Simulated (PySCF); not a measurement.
# Two runs on C$_{4}$H$_{7}$NSi

System: C$_{4}$H$_{7}$NSi.
Method of run 1: GIAO PBE0/6-31G* NMR shielding, non-relativistic, gas phase (PySCF 2.14.0).

The geometry comes from this level: PBE0-D3(BJ)/def2-SVP. Text and figures count atoms from 1; the logs count them from 0 in places.

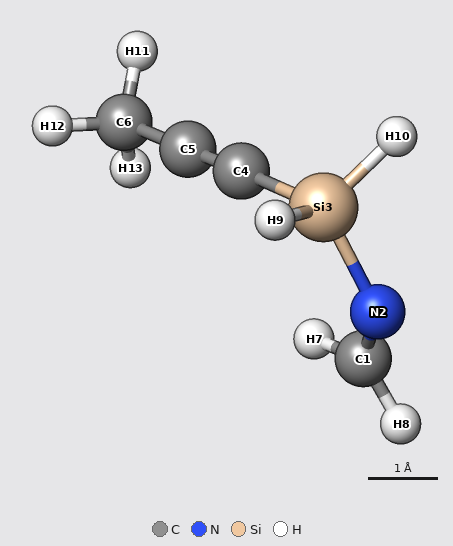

**Figure 1.** The structure as given in the input (ball-and-stick view, seen at a tilt; atoms are numbered from 1 in the order of the input). Bond lengths as drawn: C–C 1.22 to 1.45 Å, C–H 1.10 to 1.11 Å, C–N 1.26 Å, C–Si 1.83 Å, H–Si 1.49 Å and N–Si 1.76 Å.

**Input, run 1**
```
{"job": {"kind": "nmr", "xc": "PBE0", "basis": "6-31G*", "pop": true}, "charge": 0, "multiplicity": 1}
C     -2.394090    -0.501525    -0.839589
N     -2.558950     0.404893     0.022525
Si    -1.281808     1.136294     0.978956
C      0.369399     0.436329     0.602089
C      1.447278    -0.064934     0.325819
C      2.736023    -0.650355     0.008218
H     -1.409267    -0.948711    -1.096835
H     -3.259734    -0.904817    -1.398298
H     -1.290274     2.597652     0.691942
H     -1.611435     0.907197     2.413113
H      3.250476    -0.987596     0.921568
H      3.386656     0.078921    -0.499128
H      2.620969    -1.521225    -0.655683
```

The first line tells a small driver script what to run in PySCF; the rest is the geometry in Å.

Launched with:
```bash
OMP_NUM_THREADS=1 python <driver script> task.json out
```

Hardware: 1 CPU thread, shared host.

**Output (run 1)**
```
coarse grid: 11376 points
cycle   1  E = -500.4141683344  dE =  5.155e-01  |g| = 4.741e-01  |ddm| = 3.479e+00
cycle   2  E = -500.3511939298  dE =  6.297e-02  |g| = 7.025e-01  |ddm| = 1.121e+00
cycle   3  E = -500.4663326878  dE = -1.151e-01  |g| = 1.638e-01  |ddm| = 6.954e-01
cycle   4  E = -500.4729944122  dE = -6.662e-03  |g| = 3.881e-02  |ddm| = 1.689e-01
cycle   5  E = -500.4732083119  dE = -2.139e-04  |g| = 2.865e-02  |ddm| = 4.929e-02
cycle   6  E = -500.4734078993  dE = -1.996e-04  |g| = 2.520e-03  |ddm| = 2.453e-02
cycle   7  E = -500.4734096321  dE = -1.733e-06  |g| = 6.797e-04  |ddm| = 3.332e-03
final grid: 105360 points
cycle   8  E = -500.4145072503  dE = -1.740e-05  |g| = 6.081e-03  |ddm| = 1.668e-02
cycle   9  E = -500.4145056311  dE =  1.619e-06  |g| = 6.732e-03  |ddm| = 1.266e-02
cycle  10  E = -500.4145170465  dE = -1.142e-05  |g| = 1.619e-03  |ddm| = 6.888e-03
cycle  11  E = -500.4145177016  dE = -6.551e-07  |g| = 2.280e-04  |ddm| = 1.408e-03
cycle  12  E = -500.4145177108  dE = -9.223e-09  |g| = 1.329e-04  |ddm| = 2.831e-04
cycle  13  E = -500.4145177147  dE = -3.859e-09  |g| = 3.568e-05  |ddm| = 1.281e-04
cycle  14  E = -500.4145177150  dE = -3.290e-10  |g| = 9.073e-06  |ddm| = 4.125e-05
converged SCF energy = -500.4145177150

GIAO shielding tensors (ppm)
atom      isotropic    diamagn.    paramagn.     s11        s22        s33       span
  0 C       31.788     258.610    -226.822    -57.048     11.421    140.991    198.039
  1 N      -94.583     322.682    -417.265   -444.547   -128.236    289.035    733.582
  2 Si     452.914     886.097    -433.182    416.123    450.691    491.930     75.807
  3 C      124.000     268.383    -144.383     49.028     53.255    269.718    220.690
  4 C       90.044     255.122    -165.079      1.352      8.212    260.567    259.215
  5 C      188.367     254.230     -65.863    180.479    180.725    203.897     23.418
  6 H       23.402      34.306     -10.904     21.924     23.011     25.271      3.347
  7 H       23.517      27.158      -3.641     22.886     23.619     24.046      1.161
  8 H       26.673      29.975      -3.302     23.673     25.439     30.907      7.234
  9 H       26.663      29.809      -3.146     23.660     25.441     30.890      7.230
 10 H       30.225      28.290       1.935     25.824     28.622     36.230     10.407
 11 H       30.233      28.803       1.430     25.855     28.618     36.226     10.371
 12 H       30.243      30.404      -0.161     25.730     28.911     36.088     10.358
```

For run 2 the input was changed thus:
```diff
-"basis": "6-31G*"
+"basis": "cc-pVTZ"
```

How does run 2 compare with run 1?

The total energy of run 2 is 68.0 kcal/mol lower, which measures the change of settings and not a stability. The HOMO goes from −6.90 to −7.06 eV. The LUMO goes from −0.43 to −0.76 eV. The dipole moment goes from 3.10 to 3.01 D. Of all shieldings, the largest change is that of Si3, by −44.0 ppm. The number of SCF iterations is the same. The basis functions go from 102 to 282.

**Output (run 2)**
```
coarse grid: 11376 points
cycle   1  E = -500.4628992379  dE =  5.001e-01  |g| = 5.011e-01  |ddm| = 7.257e+00
cycle   2  E = -500.3911217541  dE =  7.178e-02  |g| = 7.494e-01  |ddm| = 1.673e+00
cycle   3  E = -500.5165380689  dE = -1.254e-01  |g| = 1.750e-01  |ddm| = 1.045e+00
cycle   4  E = -500.5235213486  dE = -6.983e-03  |g| = 4.615e-02  |ddm| = 2.712e-01
cycle   5  E = -500.5238612182  dE = -3.399e-04  |g| = 3.111e-02  |ddm| = 8.374e-02
cycle   6  E = -500.5240846022  dE = -2.234e-04  |g| = 3.947e-03  |ddm| = 3.973e-02
cycle   7  E = -500.5240884823  dE = -3.880e-06  |g| = 9.899e-04  |ddm| = 8.334e-03
final grid: 105360 points
cycle   8  E = -500.5228929946  dE = -4.393e-05  |g| = 6.316e-03  |ddm| = 1.248e-01
cycle   9  E = -500.5228909732  dE =  2.021e-06  |g| = 6.908e-03  |ddm| = 2.312e-02
cycle  10  E = -500.5229020698  dE = -1.110e-05  |g| = 1.460e-03  |ddm| = 1.148e-02
cycle  11  E = -500.5229025431  dE = -4.733e-07  |g| = 3.673e-04  |ddm| = 2.113e-03
cycle  12  E = -500.5229025699  dE = -2.679e-08  |g| = 1.620e-04  |ddm| = 5.951e-04
cycle  13  E = -500.5229025754  dE = -5.571e-09  |g| = 4.734e-05  |ddm| = 2.338e-04
cycle  14  E = -500.5229025760  dE = -5.532e-10  |g| = 1.251e-05  |ddm| = 7.557e-05
converged SCF energy = -500.5229025760

GIAO shielding tensors (ppm)
atom      isotropic    diamagn.    paramagn.     s11        s22        s33       span
  0 C       12.009     255.023    -243.014    -87.070     -8.617    131.713    218.783
  1 N     -136.577     323.258    -459.836   -519.895   -173.820    283.983    803.878
  2 Si     408.923     891.046    -482.123    371.769    405.759    449.240     77.471
  3 C      109.616     262.773    -153.158     27.084     32.521    269.243    242.158
  4 C       72.622     262.097    -189.474    -24.161    -16.062    258.089    282.250
  5 C      182.290     245.457     -63.167    173.541    173.840    199.489     25.948
  6 H       22.381      33.979     -11.598     21.267     21.446     24.431      3.164
  7 H       22.571      28.160      -5.588     21.940     22.431     23.343      1.403
  8 H       26.167      29.346      -3.179     23.262     24.982     30.256      6.994
  9 H       26.158      29.146      -2.988     23.249     24.983     30.241      6.991
 10 H       29.335      28.826       0.509     24.645     27.538     35.823     11.179
 11 H       29.340      29.112       0.228     24.693     27.517     35.810     11.117
 12 H       29.324      30.113      -0.789     24.426     27.831     35.714     11.288
```

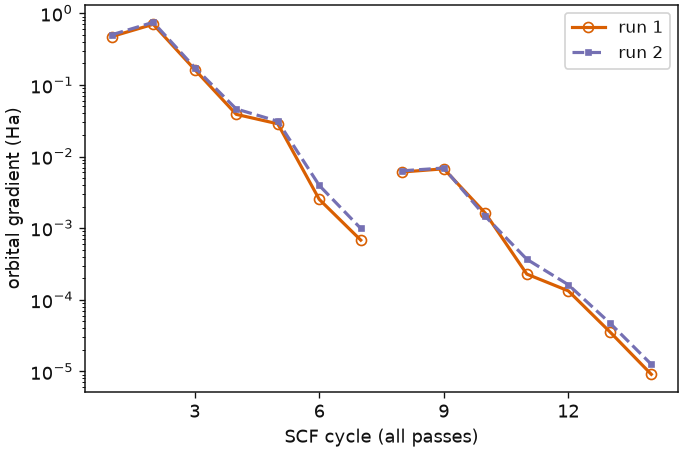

**Figure 2.** Convergence of the two runs: orbital gradient against the SCF cycle. A break in a curve parts two SCF passes (coarse and final grid). Run 1 takes 14 cycles in all, and run 2 takes 14.

**The two runs side by side**

| quantity | run 1 | run 2 |
| --- | --- | --- |
| outcome | converged | converged |
| total energy (hartree) | −500.414518 | −500.522903 |
| HOMO (eV) | −6.90 | −7.06 |
| LUMO (eV) | −0.43 | −0.76 |
| dipole moment (D) | 3.10 | 3.01 |
| shielding of C1 (ppm) | 31.8 | 12.0 |
| shielding of N2 (ppm) | −94.6 | −136.6 |
| shielding of Si3 (ppm) | 452.9 | 408.9 |
| shielding of C4 (ppm) | 124.0 | 109.6 |
| shielding of C5 (ppm) | 90.0 | 72.6 |
| shielding of C6 (ppm) | 188.4 | 182.3 |
| shielding of H7 (ppm) | 23.4 | 22.4 |
| SCF iterations | 14 | 14 |
| basis functions | 102 | 282 |
| wall time (shared host) | 15 s | 67 s |

Hardware used for the timed runs behind this: one thread of Intel Xeon Platinum 8259CL. The machines were shared with other jobs.
